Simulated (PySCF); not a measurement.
# NMR shielding calculation of C5H17N3Si

System: C5H17N3Si.
Method: GIAO PBE0/6-31G* NMR shielding, non-relativistic, gas phase (PySCF 2.14.0).

The geometry comes from this level: GFN2-xTB. Figures and captions count atoms from 1; the log counts them from 0 in places.

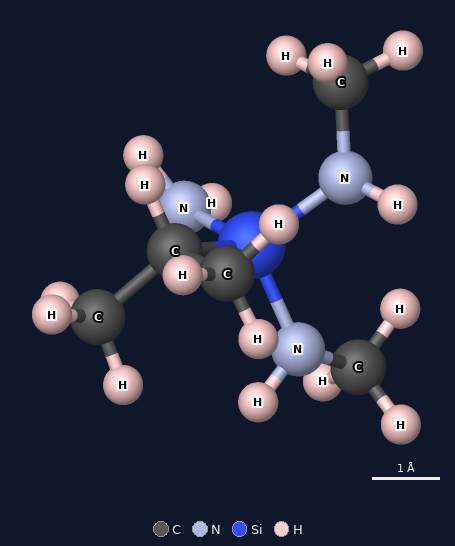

**Figure 1.** The structure (ball-and-stick view, seen at a tilt).

### The input
```
{"job": {"xc": "PBE0", "basis": "6-31G*", "kind": "nmr", "pop": false}, "charge": 0, "multiplicity": 1}
C      2.045313    -1.981599     0.303299
N      1.425324    -0.979050    -0.529541
Si     0.372096     0.254363     0.088945
N      1.153638     1.164921     1.344600
N      0.010795     1.172661    -1.324796
C      1.035658     1.805320    -2.121155
C     -1.261551    -0.370616     0.858664
C     -2.186822     0.765952     1.282606
C     -1.996814    -1.317429    -0.085232
H      2.334903    -1.522702     1.246387
H      2.943189    -2.371047    -0.181806
H      1.381242    -2.825878     0.526282
H      1.198034    -1.346419    -1.441105
H      1.207528     0.776483     2.271816
H      2.022863     1.621764     1.119173
H     -0.819913     1.741656    -1.284940
H      1.345638     2.776037    -1.717939
H      1.903626     1.152176    -2.143671
H      0.677962     1.954725    -3.142497
H     -1.007125    -0.938794     1.759937
H     -1.671286     1.449893     1.951431
H     -3.068621     0.378252     1.793188
H     -2.521116     1.326346     0.412245
H     -2.913539    -1.689164     0.373207
H     -1.372431    -2.171225    -0.338603
H     -2.259636    -0.804010    -1.007222
```

The first line tells a small driver script what to run in PySCF; the rest is the geometry in Å.

Hardware: 1 CPU thread, shared host.

Run as:
```bash
OMP_NUM_THREADS=1 python <driver script> task.json out
```

### The program's output
```
coarse grid: 20784 points
cycle   1  E = -653.9697146983  dE =  8.033e-01  |g| = 7.100e-01  |ddm| = 4.356e+00
cycle   2  E = -653.9285325936  dE =  4.118e-02  |g| = 8.327e-01  |ddm| = 1.513e+00
cycle   3  E = -654.0912095721  dE = -1.627e-01  |g| = 5.728e-02  |ddm| = 8.458e-01
cycle   4  E = -654.0917604193  dE = -5.508e-04  |g| = 2.789e-02  |ddm| = 6.956e-02
cycle   5  E = -654.0919422010  dE = -1.818e-04  |g| = 5.153e-03  |ddm| = 2.794e-02
cycle   6  E = -654.0919477947  dE = -5.594e-06  |g| = 1.792e-03  |ddm| = 6.303e-03
final grid: 192272 points
cycle   7  E = -654.0027827572  dE = -3.858e-05  |g| = 1.224e-02  |ddm| = 2.800e-02
cycle   8  E = -654.0027701567  dE =  1.260e-05  |g| = 1.450e-02  |ddm| = 2.437e-02
cycle   9  E = -654.0028200671  dE = -4.991e-05  |g| = 7.297e-04  |ddm| = 1.273e-02
cycle  10  E = -654.0028201820  dE = -1.150e-07  |g| = 2.374e-04  |ddm| = 7.894e-04
cycle  11  E = -654.0028201942  dE = -1.222e-08  |g| = 5.488e-05  |ddm| = 2.386e-04
cycle  12  E = -654.0028201948  dE = -5.871e-10  |g| = 2.481e-05  |ddm| = 6.892e-05
```

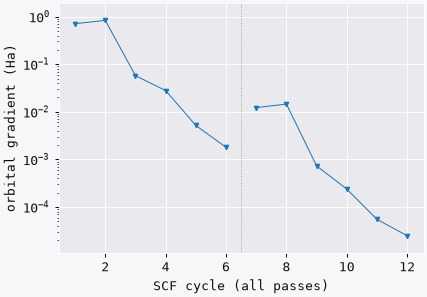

**Figure 2.** Convergence of the self-consistent field: orbital gradient against the SCF cycle. The dotted line marks the change from a coarse to the final integration grid. The first 6 cycles use a coarse grid, the final grid takes over at cycle 7, and the field converges after 12 cycles in all.

```
converged SCF energy = -654.0028201948

GIAO shielding tensors (ppm)
atom      isotropic    diamagn.    paramagn.     s11        s22        s33       span
  0 C      167.343     244.172     -76.829    145.835    161.567    194.626     48.791
  1 N      245.317     323.487     -78.170    213.036    238.178    284.737     71.701
  2 Si     422.846     883.947    -461.101    397.089    429.780    441.671     44.582
  3 N      250.620     322.863     -72.244    229.253    247.053    275.552     46.299
  4 N      250.173     322.967     -72.793    228.095    238.218    284.207     56.111
  5 C      167.691     243.786     -76.095    146.299    161.167    195.608     49.309
  6 C      180.750     246.325     -65.575    175.668    179.818    186.764     11.096
  7 C      176.604     248.682     -72.078    163.399    172.190    194.224     30.825
  8 C      177.311     249.294     -71.983    165.484    172.100    194.348     28.864
  9 H       30.041      30.268      -0.228     25.683     29.255     35.184      9.500
 10 H       29.821      28.852       0.969     24.480     27.647     37.336     12.856
 11 H       29.740      29.795      -0.055     23.766     28.783     36.672     12.906
 12 H       32.299      33.929      -1.630     23.598     31.756     41.543     17.944
 13 H       32.213      32.317      -0.104     26.172     28.420     42.045     15.873
 14 H       32.452      31.477       0.975     25.423     28.332     43.601     18.179
 15 H       32.701      34.003      -1.301     22.445     33.369     42.290     19.845
 16 H       29.695      28.846       0.849     24.060     27.838     37.186     13.126
 17 H       29.478      29.761      -0.284     24.170     29.702     34.561     10.392
 18 H       29.880      28.976       0.904     24.616     27.654     37.371     12.756
 19 H       31.533      33.119      -1.586     29.013     29.364     36.223      7.211
 20 H       30.846      30.899      -0.053     25.295     30.674     36.571     11.276
 21 H       31.308      31.094       0.214     26.808     28.842     38.274     11.466
 22 H       31.773      32.110      -0.338     27.579     31.187     36.551      8.972
 23 H       31.450      31.614      -0.164     27.097     28.955     38.297     11.200
 24 H       31.151      32.092      -0.941     25.689     30.798     36.967     11.278
 25 H       31.458      32.278      -0.819     27.261     31.015     36.099      8.838
```

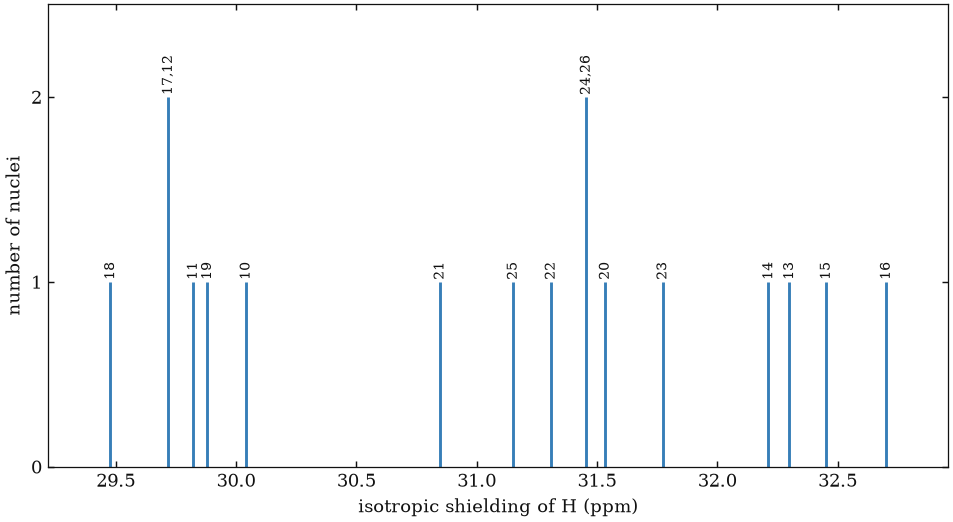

**Figure 3.** Isotropic shieldings of the hydrogen nuclei in this fixed geometry, labelled by atom number; shielding grows to the right, so chemical shift grows to the left. The least shielded is H18 (29.5 ppm), the most shielded H16 (32.7 ppm).

### Results in brief

| quantity | value |
| --- | --- |
| outcome | converged |
| total energy | −654.002820 hartree |
| HOMO | −5.96 eV |
| LUMO | 2.01 eV |
| dipole moment | 0.86 D |
| isotropic shielding, C | 167.3 to 180.8 ppm |
| isotropic shielding, N | 245.3 to 250.6 ppm |
| isotropic shielding, Si | 422.8 ppm |
| isotropic shielding, H | 29.5 to 32.7 ppm |
| wall time | 28 s |
| peak memory | 0.85 GiB |

Hardware used: one thread of Arm Neoverse V2. The machine was shared with other jobs.
